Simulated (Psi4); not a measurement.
# C2H7P (dimethylphosphine) at MP2/6-311+G(d,p) (density fitting for correlation, ints tolerance 1e-12, sweep point 6)

Aim: the vertical singlet–triplet gap of C2H7P (dimethylphosphine) at MP2/6-311+G** (density fitting for correlation, ints tolerance 1e-12, sweep point 6), from 2 runs. 

Program for the calculation: Psi4 1.11.

4 further runs of the same task are left out: 4 set aside as unsound or not needed.

### 1 The structure to begin with

The species is C2H7P (10 atoms), meant as a singlet with charge 0. As SMILES, `CPC`. The shape is that of a PBE0-D4/def2-TZVP optimisation.

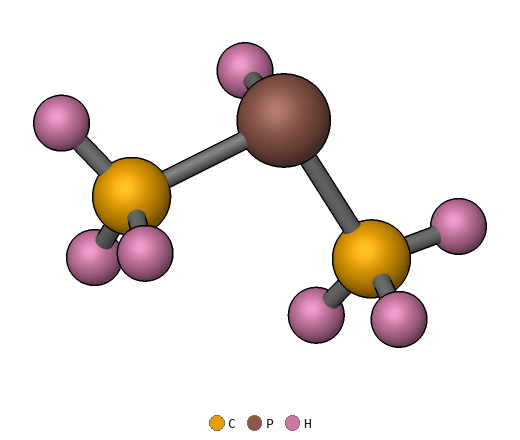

The structure, seen from a chosen angle (carbon amber, phosphorus brown, hydrogen pink).

### 2 The energy at MP2/6-311+G(d,p) (density fitting for correlation, ints tolerance 1e-12, sweep point 6)

input.inp

```
memory 1.6 GB

molecule system {
  0 1
  C     -0.939890     0.562750    -0.912230
  P      0.641740     0.851990    -0.010090
  C      0.649850    -0.610720     1.112180
  H     -1.045210    -0.461770    -1.274720
  H     -1.003490     1.248870    -1.759000
  H     -1.773550     0.787080    -0.243020
  H      1.509100     0.316840    -1.001430
  H     -0.090800    -0.454900     1.899770
  H      1.627440    -0.693200     1.591080
  H      0.424820    -1.546950     0.597430
  units angstrom
  symmetry c1
}

set basis 6-311+G**
set puream true
set scf_type direct
set num_frozen_docc 7
set ints_tolerance 1e-12
set maxiter 60

energy("mp2")
```

Launch:

```sh
$ psi4 -i input.inp -o input.out -n 1
```

input.out:

```text
[...]
  Running in c1 symmetry.
[...]
  Nuclear repulsion =  113.554273228742375
[...]
  Multiplicity = 1
[...]
  Nalpha       = 17
  Nbeta        = 17
[...]
    Number of basis functions: 116
[...]
   @DF-RHF iter   1:  -420.44535682369218   -4.67759e-01   4.06779e-03 ADIIS/DIIS
[...]
   @RHF iter  15:  -420.57338581057314   -2.38742e-12   2.86916e-09 DIIS
[...]
    Orbital Energies [Eh]
    ---------------------
    Doubly Occupied:
       1A    -79.931789     2A    -11.224001     3A    -11.223992
       4A     -7.474483     5A     -5.368836     6A     -5.368756
       7A     -5.367425     8A     -1.004684     9A     -0.937920
      10A     -0.751822    11A     -0.593816    12A     -0.585587
      13A     -0.557520    14A     -0.553646    15A     -0.473160
      16A     -0.464057    17A     -0.343263
[...]
  @RHF Final Energy:  -420.57338581057314
   => Energetics <=
    Nuclear Repulsion Energy =            113.5542732287423746
    One-Electron Energy =                -803.8058049112980825
    Two-Electron Energy =                 269.6781458719825082
    Total Energy =                       -420.5733858105731429
[...]
 Multipole Moments:
 ------------------------------------------------------------------------------------
     Multipole            Electronic (a.u.)      Nuclear  (a.u.)        Total (a.u.)
 ------------------------------------------------------------------------------------
 L = 1.  Multiply by 2.5417464519 to convert [e a0] to [Debye]
 Dipole X            :          2.1457627           -2.3793677           -0.2336051
 Dipole Y            :          3.3424221           -3.8119923           -0.4695702
 Dipole Z            :          0.2524124           -0.3411502           -0.0887377
 Magnitude           :                                                    0.5319228
[...]
```

Run time: 12 s. Hardware: 1 thread of Intel Xeon at 2.70GHz, shared host; peak memory 0.26 GiB.

### 3 The triplet

input.dat

```
memory 1.6 GB

molecule system {
  0 3
  C     -0.939890     0.562750    -0.912230
  P      0.641740     0.851990    -0.010090
  C      0.649850    -0.610720     1.112180
  H     -1.045210    -0.461770    -1.274720
  H     -1.003490     1.248870    -1.759000
  H     -1.773550     0.787080    -0.243020
  H      1.509100     0.316840    -1.001430
  H     -0.090800    -0.454900     1.899770
  H      1.627440    -0.693200     1.591080
  H      0.424820    -1.546950     0.597430
  units angstrom
  symmetry c1
}

set basis 6-311+G**
set reference uhf
set puream true
set scf_type direct
set num_frozen_docc 7
set ints_tolerance 1e-12
set maxiter 100

E, wfn = energy("mp2", return_wfn=True)
```

Launch:

```sh
$ psi4 -i input.dat -o output.dat -n 1
```

output.dat:

```text
[...]
  Running in c1 symmetry.
[...]
  Nuclear repulsion =  113.554273228742375
[...]
  Multiplicity = 3
[...]
  Nalpha       = 18
  Nbeta        = 16
[...]
    Number of basis functions: 116
[...]
   @DF-UHF iter   1:  -420.22030929220693   -2.42711e-01   4.33119e-03 ADIIS/DIIS
[...]
   @UHF iter  27:  -420.38326611997070   -1.36993e-11   4.70104e-09 DIIS
[...]
   @S^2 Observed:                2.009013543E+00
[...]
    Orbital Energies [Eh]
    ---------------------
    Alpha Occupied:
       1A    -80.029352     2A    -11.240490     3A    -11.240475
       4A     -7.565109     5A     -5.468991     6A     -5.459325
       7A     -5.457657     8A     -1.048585     9A     -0.966475
      10A     -0.815612    11A     -0.627683    12A     -0.608271
      13A     -0.588155    14A     -0.573694    15A     -0.512516
      16A     -0.505604    17A     -0.472675    18A     -0.124923
    Alpha Virtual:
      19A      0.044242    20A      0.069458    21A      0.075106
      22A      0.098529    23A      0.099035    24A      0.110132
      25A      0.116685    26A      0.119277    27A      0.126112
[...]
  @UHF Final Energy:  -420.38326611997070
   => Energetics <=
    Nuclear Repulsion Energy =            113.5542732287423746
    One-Electron Energy =                -802.1856075636516152
    Two-Electron Energy =                 268.2480682149385984
    Total Energy =                       -420.3832661199706990
  UHF NO Occupations:
  HONO-2 :   16  A 1.9981774
  HONO-1 :   17  A 1.0000000
[...]
 Multipole Moments:
 ------------------------------------------------------------------------------------
     Multipole            Electronic (a.u.)      Nuclear  (a.u.)        Total (a.u.)
 ------------------------------------------------------------------------------------
 L = 1.  Multiply by 2.5417464519 to convert [e a0] to [Debye]
 Dipole X            :          1.8509176           -2.3793677           -0.5284501
 Dipole Y            :          3.1773879           -3.8119923           -0.6346043
 Dipole Z            :          0.3881445           -0.3411502            0.0469944
 Magnitude           :                                                    0.8271582
[...]
```

Run time: 22 s. Hardware: 1 thread of Intel Xeon at 2.70GHz, shared host; peak memory 0.26 GiB.

### 4 What came out

Level: MP2/6-311+G** (density fitting for correlation, ints tolerance 1e-12, sweep point 6), 7 core orbitals frozen.

```
                                                           quantity          value
                                              singlet: total energy  -421.01235 Eh
                       singlet: HOMO energy (Hartree–Fock orbitals)       -9.34 eV
                       singlet: LUMO energy (Hartree–Fock orbitals)        1.61 eV
                     singlet: HOMO–LUMO gap (Hartree–Fock orbitals)       10.95 eV
               singlet: correlation energy (7 core orbitals frozen)     -439.0 mEh
                                              triplet: total energy  -420.81042 Eh
triplet: HOMO energy (Hartree–Fock orbitals) (highest over α and β)       -3.40 eV
 triplet: LUMO energy (Hartree–Fock orbitals) (lowest over α and β)       -0.57 eV
               triplet: correlation energy (7 core orbitals frozen)     -427.2 mEh
                         triplet: ⟨S²⟩ of the reference determinant          2.009
                   vertical energy of the triplet above the singlet       5.495 eV
```

What this shows: At this shape the triplet lies 5.49 eV (530 kJ/mol) above the singlet.
